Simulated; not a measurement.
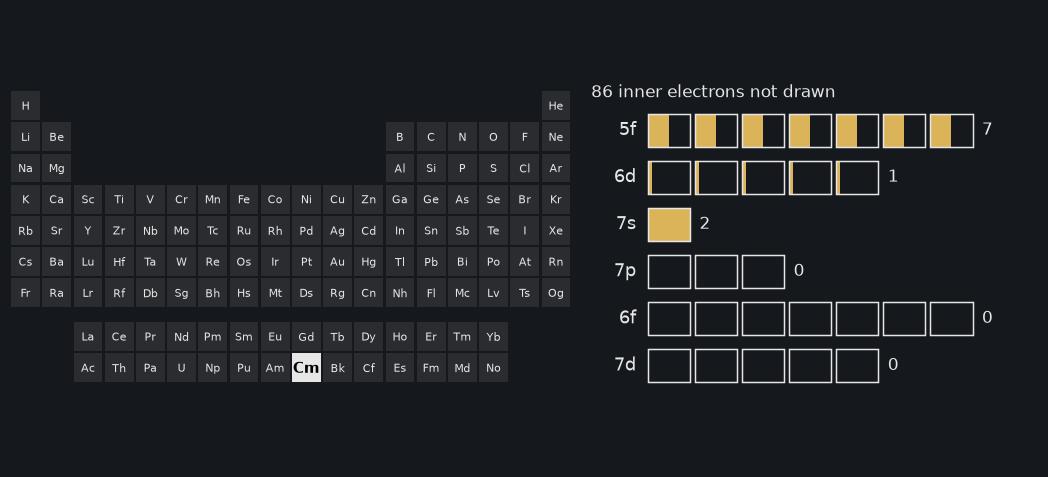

Left, the place of curium in the periodic table; right, the outer shells as the input fills them: a box for each of the 2l + 1 orbitals, shaded by the share of the shell that is filled, with the electron count at the right.

**Run report: Cm, atomic calculation**

The neutral curium atom in the configuration [Rn] 5f7 6d1 7s2 (high spin). It sits in a hard spherical wall of radius 8 bohr. Computed at this level: scalar-relativistic Kohn-Sham, PBEsol, spin-polarised, spherical densities, finite nucleus (the in-house radial solver).

Results in brief:

| quantity | value |
| --- | --- |
| outcome | converged |
| total energy | −31192.1125 hartree |
| kinetic energy | 37319.8431 hartree |
| electron–nucleus energy | −79543.6289 hartree |
| Hartree energy | 11534.3514 hartree |
| exchange–correlation energy | −502.678100 hartree |
| radius at density 0.001 e/bohr³ | 5.17 bohr |
| pressure on the wall | 0.509 GPa |
| SCF iterations | 15 |
| hardware | 1 CPU thread, shared host |

The input:
```
Z 96
configuration [Rn] 5f7 6d1 7s2 7p0 6f0 7d0
relativity scalar-relativistic
functional pbe_sol,pbe_sol
spin polarised
nucleus finite rms 5.8153 fm
wall 8 bohr
c 137.035999084
```

Energies in input and log are in hartree, lengths in bohr (the nuclear radius in fm).

Log:
```
1s      1   1.0000       -4728.18668531
2s      1   1.0000        -898.93078510
2p      1   3.0000        -735.78957543
3s      1   1.0000        -230.16775401
3p      1   3.0000        -185.32201222
3d      1   5.0000        -148.80093956
4s      1   1.0000         -60.15884541
4p      1   3.0000         -45.52584617
4d      1   5.0000         -31.64338540
4f      1   7.0000         -17.25368417
5s      1   1.0000         -13.72230792
5p      1   3.0000          -9.10510893
5d      1   5.0000          -4.47078629
5f      1   7.0000          -0.27939064
6s      1   1.0000          -2.08308511
6p      1   3.0000          -0.97208645
6d      1   1.0000          -0.07275215
7s      1   1.0000          -0.16022086
7p      1   0.0000          -0.00177703
6f      1   0.0000           0.23809481
7d      1   0.0000           0.21419798
1s      2   1.0000       -4728.18676212
2s      2   1.0000        -898.92914801
2p      2   3.0000        -735.78804958
3s      2   1.0000        -230.13763636
3p      2   3.0000        -185.29043225
3d      2   5.0000        -148.77572281
4s      2   1.0000         -60.13822555
4p      2   3.0000         -45.50791688
4d      2   5.0000         -31.62348089
4f      2   7.0000         -17.22357080
5s      2   1.0000         -13.62525451
5p      2   3.0000          -8.98078903
5d      2   5.0000          -4.32226652
5f      2   0.0000          -0.13024793
6s      2   1.0000          -1.93753206
6p      2   3.0000          -0.85982242
6d      2   0.0000          -0.02423166
7s      2   1.0000          -0.12902868
7p      2   0.0000           0.01744678
6f      2   0.0000           0.25052666
7d      2   0.0000           0.24025359
Etot -31192.11252559508
Ekin 37319.84307420948
Encl -79543.62886119189
Eh 11534.35136095762
Exc -502.6780995702893
err 1.0810089426708214e-09
it 15
```

Orbitals:

```tsv
orbital	occupation	energy (eV)	⟨r⟩ (bohr)	outer maximum (bohr)
1s down	1	−128660.5	0.01281	0.00751
1s up	1	−128660.5	0.01281	0.00751
2s up	1	−24461.2	0.05373	0.0452
2s down	1	−24461.1	0.05373	0.0452
2p up	3	−20021.9	0.05065	0.0391
2p down	3	−20021.8	0.05065	0.0391
3s up	1	−6263.2	0.1387	0.128
3s down	1	−6262.4	0.1387	0.128
3p up	3	−5042.9	0.1439	0.132
3p down	3	−5042.0	0.1439	0.132
3d up	5	−4049.1	0.1312	0.108
3d down	5	−4048.4	0.1312	0.108
4s up	1	−1637.0	0.2990	0.285
4s down	1	−1636.4	0.2990	0.285
4p up	3	−1238.8	0.3238	0.307
4p down	3	−1238.3	0.3238	0.307
4d up	5	−861.060	0.3352	0.309
4d down	5	−860.519	0.3351	0.309
4f up	7	−469.497	0.3276	0.266
4f down	7	−468.677	0.3274	0.266
5s up	1	−373.403	0.6140	0.586
5s down	1	−370.762	0.6125	0.585
5p up	3	−247.763	0.6933	0.653
5p down	3	−244.380	0.6911	0.651
5d up	5	−121.656	0.8058	0.732
5d down	5	−117.615	0.8031	0.730
6s up	1	−56.684	1.341	1.23
6s down	1	−52.723	1.354	1.23
6p up	3	−26.452	1.673	1.48
6p down	3	−23.397	1.707	1.49
5f up	7	−7.603	1.219	0.919
7s up	1	−4.360	3.600	3.19
5f down	0	−3.544	1.273	0.917
7s down	1	−3.511	3.733	3.34
6d up	1	−1.980	2.917	2.21
6d down	0	−0.659	3.168	2.37
7p up	0	−0.048	4.415	4.27
7p down	0	0.475	4.510	4.41
7d up	0	5.829	4.776	5.58
6f up	0	6.479	5.009	5.17
7d down	0	6.538	4.673	5.70
6f down	0	6.817	5.055	5.25
```

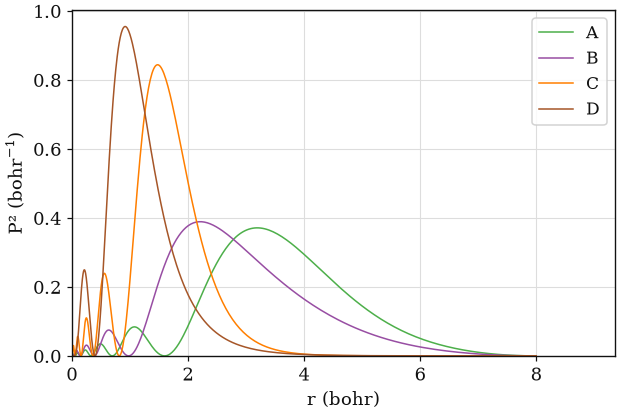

The radial probability densities P² of 6p up, 7s up, 5f up and 6d up. A is 7s up; B is 6d up; C is 6p up; D is 5f up. 5f up: outer maximum at 0.919 bohr, ⟨r⟩ = 1.22 bohr, 1 node, eigenvalue −7.60 eV; 6p up: outer maximum at 1.48 bohr, ⟨r⟩ = 1.67 bohr, 4 nodes, eigenvalue −26.5 eV; 6d up: outer maximum at 2.21 bohr, ⟨r⟩ = 2.92 bohr, 3 nodes, eigenvalue −1.98 eV; 7s up: outer maximum at 3.19 bohr, ⟨r⟩ = 3.60 bohr, 6 nodes, eigenvalue −4.36 eV. The innermost lobes are too small to be seen at this scale.

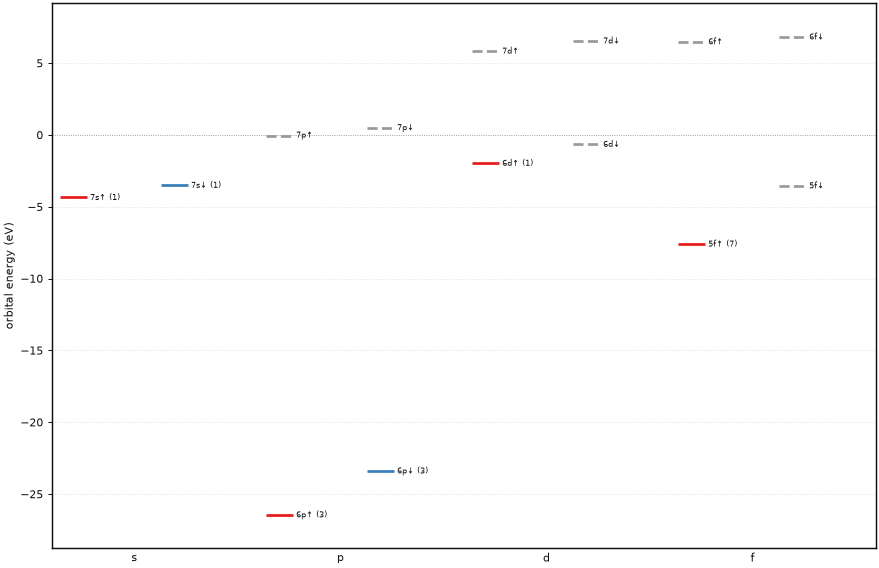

The outer levels are drawn by angular momentum (occupations in brackets, up spins at the left of each column and down spins at the right, empty levels dashed). The highest occupied level is 6d up at −1.98 eV. The highest 4 occupied levels, from the top down, are 6d up (−1.98 eV), 7s down (−3.51 eV), 7s up (−4.36 eV), 5f up (−7.60 eV). The lowest empty level drawn is 5f down at −3.54 eV. The largest exchange splitting (down less up) among the shells drawn in both spins is that of 5f, 4.06 eV. The order isn't aufbau: the empty 5f down level lies under the highest occupied one.

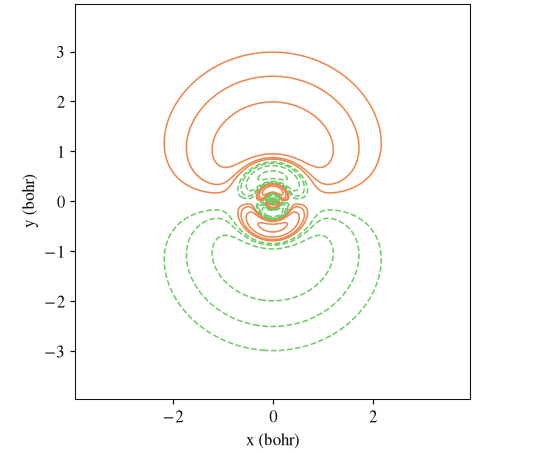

The 6p(y) orbital of down spin. The radial function comes from the spherical calculation and is multiplied by a real spherical harmonic; the overall sign is chosen so that the largest lobe of P(r) is positive; at the scalar-relativistic level it is the large component. In the xy plane through the nucleus, contours of ψ are drawn, solid for positive and dashed for negative values, each about twice the one before. It has the nodal plane xz and 4 radial nodes, at r = 0.0562, 0.159, 0.365 and 0.816 bohr. The outermost maximum of P² lies at 1.49 bohr, ⟨r⟩ = 1.71 bohr, 90 % of the charge lies within 2.48 bohr, and the eigenvalue is −23.4 eV, with 3 electrons in the shell for this spin.

The run behind this needed 0.41 s of wall time on one thread (processor not recorded).
